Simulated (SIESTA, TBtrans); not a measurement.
# Green-function transport: 5 atomic layers of CdS(001), S-terminated, between Ag(100) leads (relaxed at zero bias, lead layers held)

Aim: how much does the transmission of 5 atomic layers of CdS(001), S-terminated, between Ag(100) leads (relaxed at zero bias, lead layers held) hang on the level of theory, and what does each level cost? The current runs along the third cell vector; the first and last atoms are layers of the leads.

Calculated with SIESTA 5.4.2 and TBtrans 5.4.2; PBE, numerical atomic orbitals (DZP), PseudoDojo norm-conserving files converted to PSML; other levels are named step by step, in the first sound run; inputs show where later runs differ.

## 1. The structure

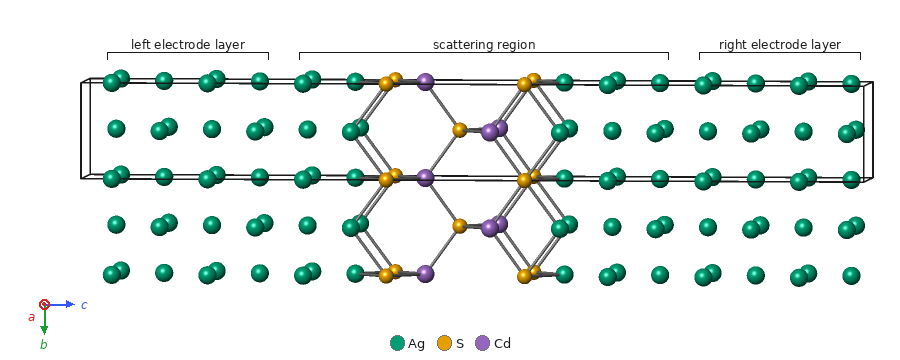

The starting structure, seen from the side, with the c axis across the page (silver teal, sulfur orange, cadmium purple). 1×2×1 cells are drawn. Some periodic images of atoms are drawn too.

The cell holds 31 atoms: 26 Ag, 3 S and 2 Cd. Cell: a = 4.150 Å, b = 4.150 Å, c = 33.970 Å, α = 90.0°, β = 90.0°, γ = 90.0°. Regions: left electrode layer, 8 atoms (8 Ag); scattering region, 15 atoms (10 Ag, 3 S and 2 Cd); right electrode layer, 8 atoms (8 Ag). The structure's axis is c.

## 2. Relaxation with the leads held

Contact distances set the coupling to the leads, so they are relaxed before any transport step; the lead layers are held so that they stay copies of the electrode cell.

Input file RELAX.fdf:

```
SystemLabel RELAX
NumberOfAtoms 31
NumberOfSpecies 3
%block ChemicalSpeciesLabel
  1 47 Ag
  2 16 S
  3 48 Cd
%endblock ChemicalSpeciesLabel
LatticeConstant 1.0 Ang
%block LatticeVectors
  4.150000 0.000000 0.000000
  0.000000 4.150000 0.000000
  0.000000 0.000000 33.970360
%endblock LatticeVectors
AtomicCoordinatesFormat Ang
%block AtomicCoordinatesAndAtomicSpecies
  0.000000 0.000000 1.037500 1
  2.075000 2.075000 1.037500 1
  2.075000 0.000000 3.112500 1
  0.000000 2.075000 3.112500 1
  0.000000 0.000000 5.187500 1
  2.075000 2.075000 5.187500 1
  2.075000 0.000000 7.262500 1
  0.000000 2.075000 7.262500 1
  0.000000 0.000000 9.337500 1
  2.075000 2.075000 9.337500 1
  2.075000 0.000000 11.412500 1
  0.000000 2.075000 11.412500 1
  0.000000 0.000000 12.945724 2
  2.075000 0.000000 14.446702 3
  2.075000 2.075000 15.947680 2
  0.000000 2.075000 17.448658 3
  0.000000 0.000000 18.949636 2
  2.075000 0.000000 20.482860 1
  0.000000 2.075000 20.482860 1
  0.000000 0.000000 22.557860 1
  2.075000 2.075000 22.557860 1
  2.075000 0.000000 24.632860 1
  0.000000 2.075000 24.632860 1
  0.000000 0.000000 26.707860 1
  2.075000 2.075000 26.707860 1
  2.075000 0.000000 28.782860 1
  0.000000 2.075000 28.782860 1
  0.000000 0.000000 30.857860 1
  2.075000 2.075000 30.857860 1
  2.075000 0.000000 32.932860 1
  0.000000 2.075000 32.932860 1
%endblock AtomicCoordinatesAndAtomicSpecies
XC.Functional GGA
XC.Authors PBE
PAO.BasisSize DZP
PAO.EnergyShift 0.01 Ry
PAO.SplitNorm 0.15
Mesh.Cutoff 200 Ry
ElectronicTemperature 1200 K
Spin non-polarized
MaxSCFIterations 100
SCF.MustConverge false
SCF.DM.Tolerance 0.001
SCF.H.Tolerance 0.01 eV
SCF.Mixer.Method Pulay
SCF.Mixer.Weight 0.1
SCF.Mixer.History 8
WriteMullikenPop 1
%block kgrid.MonkhorstPack
  3 0 0 0.0
  0 3 0 0.0
  0 0 1 0.0
%endblock kgrid.MonkhorstPack
MD.TypeOfRun Broyden
MD.Steps 14
MD.MaxForceTol 0.1 eV/Ang
MD.MaxDispl 0.15 Ang
Geometry.Must.Converge false
WriteForces true
WriteMDXmol true
%block Geometry.Constraints
  atom [1 -- 8]
  atom [24 -- 31]
%endblock Geometry.Constraints
```

The run is started by

```sh
OMP_NUM_THREADS=1 mpirun -n 4 siesta RELAX.fdf > relax.out
```

Log:

```text
[set-up: chosen lines alone; mixer, timer, moment and ruler lines and repeats of a warning are left out throughout]
                           *  WELCOME TO SIESTA  *
reinit: Reading from file RELAX.fdf
reinit: System Label: RELAX
Semicore shell(s) with  8 electrons included in the valence for Ag
Semicore shell(s) with  8 electrons included in the valence for Cd
%block PAO.Basis                 # Define Basis set
# WARNING: This information might be incomplete!
Ag                    5                    # Species label, number of l-shells
 n=4   0   1                         # n, l, Nzeta
   2.481
   1.000
 n=5   0   2                         # n, l, Nzeta
   6.899      5.057
   1.000      1.000
 n=4   1   1                         # n, l, Nzeta
   2.799
   1.000
 n=5   1   1                         # n, l, Nzeta
   6.899
   1.000
 n=4   2   2                         # n, l, Nzeta
   4.369      2.859
   1.000      1.000
S                     2                    # Species label, number of l-shells
 n=3   0   2                         # n, l, Nzeta
   4.449      3.085
   1.000      1.000
 n=3   1   2 P   1                   # n, l, Nzeta, Polarization, NzetaPol
   5.501      3.851
   1.000      1.000
Cd                    5                    # Species label, number of l-shells
 n=4   0   1                         # n, l, Nzeta
   2.393
   1.000
 n=5   0   2                         # n, l, Nzeta
   6.588      4.810
   1.000      1.000
 n=4   1   1                         # n, l, Nzeta
   2.689
   1.000
 n=5   1   1                         # n, l, Nzeta
   6.588
   1.000
 n=4   2   2                         # n, l, Nzeta
   3.960      2.575
   1.000      1.000
%endblock PAO.Basis
siesta: System type = bulk
initatomlists: Number of atoms, orbitals, and projectors:     31   571   558
redata: Spin configuration                          = none
redata: Mesh Cutoff                                 =   200.0000 Ry
redata: Max. number of SCF Iter                     =      100
Total number of electrons:   552.000000
siesta: k-grid: Number of k-points = 5
  [ 1 -- 8 ]
  [ 24 -- 31 ]
                        Begin Broyden opt. move =      0
Attempting to read DM from file... Failed...
InitMesh: MESH = 36 x 36 x 300 = 388800
InitMesh: Mesh cutoff (required, used) =   200.000   207.975 Ry
[...]
iscf     Eharris(eV)        E_KS(eV)     FreeEng(eV)     dDmax    Ef(eV) dHmax(eV)
   scf:    1  -119441.065432  -119878.971269  -119879.568531  1.574509 -0.267252 61.698881
   scf:    2  -106351.121199  -115761.541399  -115762.066360  0.941990 -0.437497390.463470
   scf:    3  -119179.813235  -119975.428732  -119975.860818  0.647068 -1.139603 57.209342
   scf:    4  -119977.270629  -120028.831485  -120029.317633  0.178404 -1.200422 19.049160
   scf:    5  -120087.667822  -120070.300177  -120070.771990  0.329652 -1.669106  9.499476
   scf:    6  -120082.843266  -120080.532543  -120081.001527  0.261784 -2.032871 10.884932
   scf:    7  -120079.654275  -120082.463503  -120082.933584  0.027295 -2.052187  7.020968
   scf:    8  -120084.388662  -120084.290494  -120084.751549  0.076592 -2.138886  1.716409
   scf:    9  -120084.362449  -120084.347478  -120084.808798  0.009640 -2.148077  0.805984
   scf:   10  -120084.365512  -120084.362173  -120084.824108  0.004348 -2.153107  0.339401
   scf:   11  -120084.380378  -120084.375545  -120084.839701  0.011491 -2.161635  0.262163
   scf:   12  -120084.382657  -120084.380440  -120084.845928  0.012380 -2.187126  0.077925
[... 41 or more further cycles, with the geometry moves between them ...]
   scf:    1  -120069.103817  -120079.454186  -120079.894058  0.032565 -2.322312 14.292394
   scf:    2   354654.095158    37908.224926    37907.590100 16.541384  3.619646**********
   scf:    3  -120284.493884  -120083.412849  -120083.876251 16.532433 -2.317186  7.522777
   scf:    4  -120083.194361  -120083.610135  -120084.072118  0.009902 -2.311924  6.507098
   scf:    5  -120083.851532  -120083.893300  -120084.355717  0.004172 -2.309603  5.728863
   scf:    6  -120084.167000  -120084.042976  -120084.505207  0.003090 -2.304164  5.180193
   scf:    7  -120084.498718  -120084.286616  -120084.749945  0.003281 -2.295791  4.031586
   scf:    8  -120084.640214  -120084.484311  -120084.948292  0.002801 -2.289280  2.570491
   scf:    9  -120084.603541  -120084.547936  -120085.012421  0.002060 -2.284223  1.995896
   scf:   10  -120084.642469  -120084.600498  -120085.065668  0.002112 -2.278738  1.318621
   scf:   11  -120084.641401  -120084.641010  -120085.107341  0.004580 -2.266909  0.011199
   scf:   12  -120084.641011  -120084.641012  -120085.107350  0.000169 -2.266855  0.009350
SCF Convergence by DM+H criterion
max |DM_out - DM_in|         :     0.0001694121
max |H_out - H_in|      (eV) :     0.0093496793
SCF cycle converged after 12 iterations
[...]
siesta: E_KS(eV) =          -120084.6410
[...]
Max    0.072456    constrained
[...]
outcoor: Relaxed atomic coordinates (Ang):
[...]
siesta: Final energy (eV):
siesta:  Band Struct. =  -17379.621310
siesta:       Kinetic =   41156.544343
siesta:       Hartree =   76920.037008
siesta:         Edftu =       0.000000
siesta:       Eso     =       0.000000
siesta:    Ext. field =       0.000000
siesta:         Exch. =  -16969.023498
siesta:         Corr. =    -990.593208
siesta:     Bulk bias =       0.000000
siesta:   Exch.-corr. =  -17959.616706
siesta:  Ion-electron = -197268.046499
siesta:       Ion-ion =  -22933.559158
siesta:       Ekinion =       0.000000
siesta: D3 dispersion =       0.000000
siesta:         Total = -120084.641012
siesta:         Fermi =      -2.266855
siesta: Atomic forces (eV/Ang):
siesta:      1    0.000000   -0.000000    0.021584
siesta:      2   -0.000000   -0.000000   -0.004003
siesta:      3    0.000000    0.000000    0.015582
siesta:      4   -0.000000    0.000000    0.010977
siesta:      5    0.000000    0.000000    0.016060
siesta:      6    0.000000   -0.000000   -0.038777
siesta:      7    0.000000    0.000000   -0.113982
siesta:      8   -0.000000    0.000000   -0.121398
siesta:      9    0.000001    0.000000   -0.022358
siesta:     10    0.000000   -0.000000   -0.011364
siesta:     11   -0.000000    0.000000   -0.063055
siesta:     12   -0.000000    0.000000    0.071890
siesta:     13    0.000000   -0.000000   -0.016689
siesta:     14   -0.000000   -0.000000   -0.052017
siesta:     15    0.000000    0.000000   -0.008411
siesta:     16   -0.000000    0.000000    0.048380
siesta:     17    0.000000    0.000000    0.015937
siesta:     18   -0.000000    0.000000   -0.066721
siesta:     19    0.000001    0.000001    0.072456
siesta:     20    0.000000    0.000000    0.034130
siesta:     21    0.000000    0.000000    0.028244
siesta:     22    0.000000   -0.000000    0.069175
siesta:     23   -0.000000   -0.000000    0.057991
siesta:     24    0.000000    0.000000    0.007738
siesta:     25    0.000000    0.000000    0.061592
siesta:     26    0.000000   -0.000000   -0.005239
siesta:     27   -0.000000    0.000000   -0.010000
siesta:     28    0.000000   -0.000000   -0.018409
siesta:     29   -0.000000    0.000000    0.007072
siesta:     30    0.000000   -0.000000   -0.001167
siesta:     31   -0.000000   -0.000000   -0.006982
siesta: ----------------------------------------
siesta:    Tot    0.000000    0.000002   -0.021765
[...]
WARNING: BASIS_ENTHALPY and BASIS_HARRIS_ENTHALPY files are deprecated. They will be removed in future releases.
[...]
Mulliken Atomic Populations:
Atom #   charge [q] valence [e]  Species
     1     0.000368   18.999632  Ag
     2    -0.000956   19.000956  Ag
     3    -0.000302   19.000302  Ag
     4    -0.000698   19.000698  Ag
     5     0.004061   18.995939  Ag
     6     0.002880   18.997120  Ag
     7    -0.003069   19.003069  Ag
     8    -0.007644   19.007644  Ag
     9    -0.043756   19.043756  Ag
    10    -0.052287   19.052287  Ag
    11    -0.016138   19.016138  Ag
    12     0.080042   18.919958  Ag
    13    -0.164449    6.164449  S
    14     0.338178   19.661822  Cd
    15    -0.273698    6.273698  S
    16     0.338432   19.661568  Cd
    17    -0.164726    6.164726  S
    18     0.079146   18.920854  Ag
    19    -0.016634   19.016634  Ag
    20    -0.041635   19.041635  Ag
    21    -0.050221   19.050221  Ag
    22    -0.008056   19.008056  Ag
    23    -0.003297   19.003297  Ag
    24     0.002536   18.997464  Ag
    25     0.001305   18.998695  Ag
    26    -0.000007   19.000007  Ag
    27     0.000433   18.999567  Ag
    28     0.000435   18.999565  Ag
    29    -0.000873   19.000873  Ag
    30     0.000316   18.999684  Ag
    31     0.000314   18.999686  Ag
--------------------
 Total     0.000000
[...]
Job completed
Job completed
```

Elapsed: 1.9 min, on 4 MPI ranks of Intel Xeon Platinum 8488C (Sapphire Rapids), shared host; peak memory 1 GiB.

Step by step:

| step | energy less that of the first step (eV) |
| --- | --- |
| 1 | 0.0000 |
| 2 | -0.0645 |
| 3 | -0.2309 |
| 4 | -0.2391 |

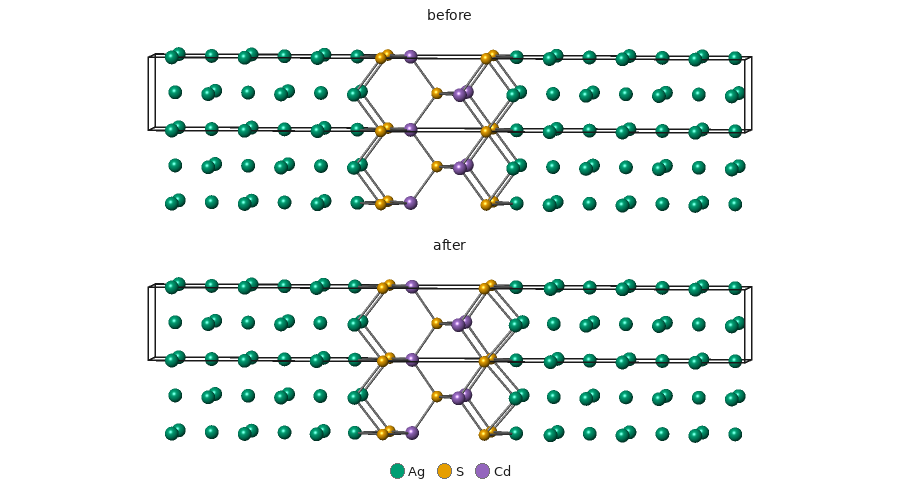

The structure before and after the relaxation, drawn at the same scale.

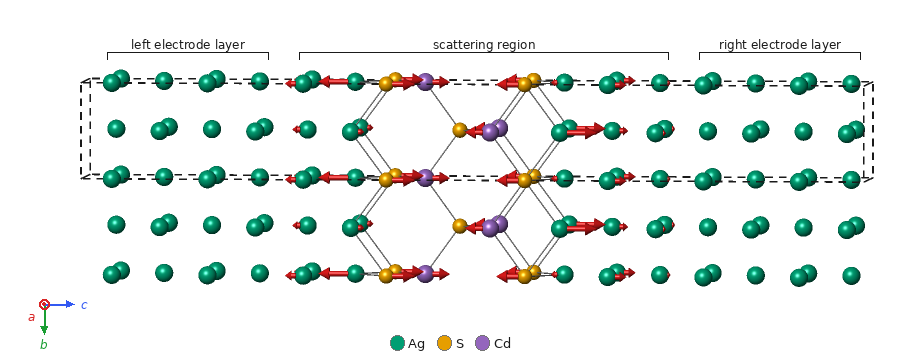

Displacements in the relaxation, exaggerated; the longest in the cell stands for 0.14 Å. 1×2×1 cells are drawn. Some periodic images of atoms are drawn too.

The atoms that moved most (Å):

| atom | dx | dy | dz | length |
| --- | --- | --- | --- | --- |
| Ag11 | 0.000 | 0.000 | -0.142 | 0.142 |
| Ag19 | 0.000 | 0.000 | 0.139 | 0.139 |
| S17 | 0.000 | 0.000 | -0.107 | 0.107 |
| S13 | 0.000 | 0.000 | 0.107 | 0.107 |
| Cd16 | 0.000 | 0.000 | -0.085 | 0.085 |
| Cd14 | 0.000 | 0.000 | 0.082 | 0.082 |
| Ag20 | 0.000 | 0.000 | 0.054 | 0.054 |
| Ag9 | 0.000 | 0.000 | -0.051 | 0.051 |

The relaxed structure:

```xyz
31
Lattice="4.1500 0.0000 0.0000 0.0000 4.1500 0.0000 0.0000 0.0000 33.9704" Properties=species:S:1:pos:R:3 pbc="T T T"
Ag    0.0000    0.0000    1.0375
Ag    2.0750    2.0750    1.0375
Ag    2.0750    0.0000    3.1125
Ag    0.0000    2.0750    3.1125
Ag    0.0000    0.0000    5.1875
Ag    2.0750    2.0750    5.1875
Ag    2.0750    0.0000    7.2625
Ag    0.0000    2.0750    7.2625
Ag    0.0000    0.0000    9.2863
Ag    2.0750    2.0750    9.3002
Ag    2.0750    0.0000   11.2703
Ag    0.0000    2.0750   11.4410
S     0.0000    0.0000   13.0526
Cd    2.0750    0.0000   14.5292
S     2.0750    2.0750   15.9483
Cd    0.0000    2.0750   17.3639
S     0.0000    0.0000   18.8427
Ag    2.0750    0.0000   20.4540
Ag    0.0000    2.0750   20.6223
Ag    0.0000    0.0000   22.6120
Ag    2.0750    2.0750   22.5984
Ag    2.0750    0.0000   24.6465
Ag    0.0000    2.0750   24.6472
Ag    0.0000    0.0000   26.7079
Ag    2.0750    2.0750   26.7079
Ag    2.0750    0.0000   28.7829
Ag    0.0000    2.0750   28.7829
Ag    0.0000    0.0000   30.8579
Ag    2.0750    2.0750   30.8579
Ag    2.0750    0.0000   32.9329
Ag    0.0000    2.0750   32.9329
```

This step gave:

| Item | Value |
| --- | --- |
| free energy | -120085.1074 eV |
| Fermi energy | -2.267 eV |
| orbitals | 571 |
| largest force component on a free atom | 0.07246 eV/Å |
| geometry steps | 5 |

The path lists 4 of the run's 5 geometries; the energy of the last one is missing from the table. From the first geometry to the last the energy changes by -0.259 eV.

(Part 1 of 3 ends here.)

[Logs are printed without paths, hosts, clocks, repeated set-up lines and the standing remarks that a program may print on its own settings, such as how far it seeks lower states.]

[Hosts, paths, dates, database ids (printed as entryN), source tags and the programs' standing remarks are cut or masked in the printed files.]

[The hand estimate by Mott's formula is printed only where it lies within 25 % of the full integral.]
